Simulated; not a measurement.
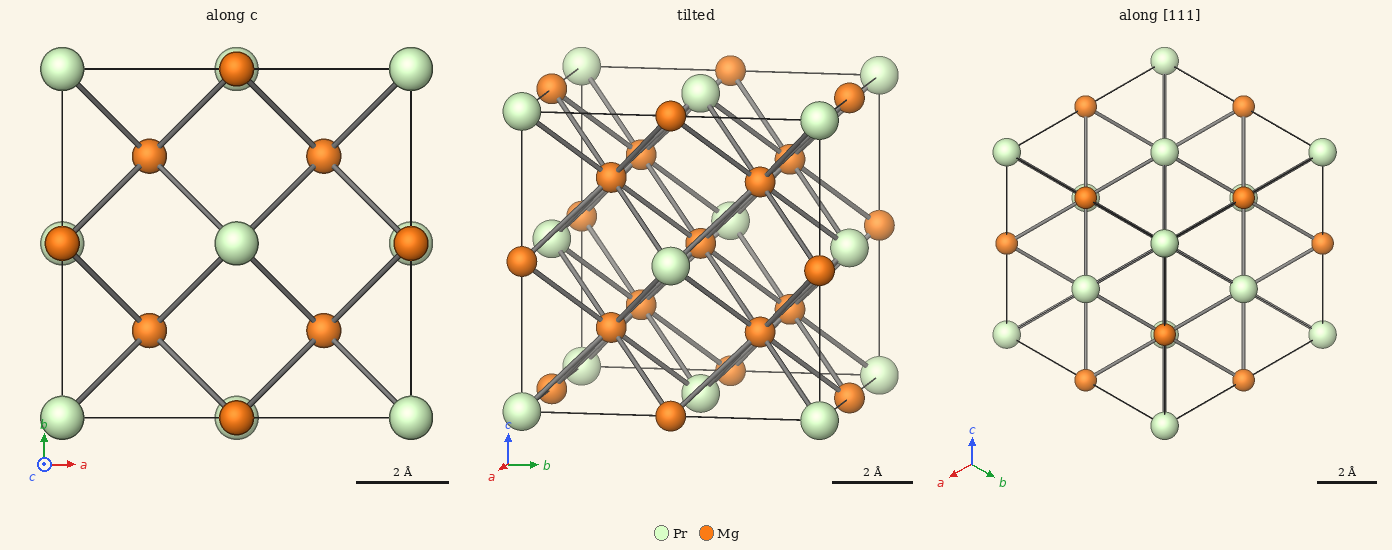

Ball-and-stick representation of a periodic structure, projected along the c axis, slightly off an axis and along [111]. Lines trace the edges of the conventional unit cell.

Size of the cell: a = 7.614 Å, b = 7.614 Å, c = 7.614 Å, α = 90.00°, β = 90.00°, γ = 90.00°.

Sticks mark Mg–Mg up to 3.44 Å, Mg–Pr up to 3.69 Å (cut-off distances).

Count the atoms and give the formula.

Answer. PrMg3. The cell holds 4 Pr, 12 Mg, counting shared atoms by their share.

What kind of lattice is this?

Answer. Face-centred cubic.

Space group?

Answer. Fm-3m (No. 225), with Pr on 4a, Mg on 4b and Mg on 8c.

Which textbook structure type do you recognise?

Answer. D0₃ (BiF₃ or Fe₃Al type).

What extended units do the bonds make?

Answer. The bonds build a three-dimensional framework.

The cell started as a structure type known for this compound. The cell was then strained or its atoms displaced on purpose. It was run through an electronic-structure code as a DFT input.

Cost: the PBE+U single point behind this (4 atoms in its input) took 55 s of wall time on 2 threads (processor not recorded). The program was a development build.
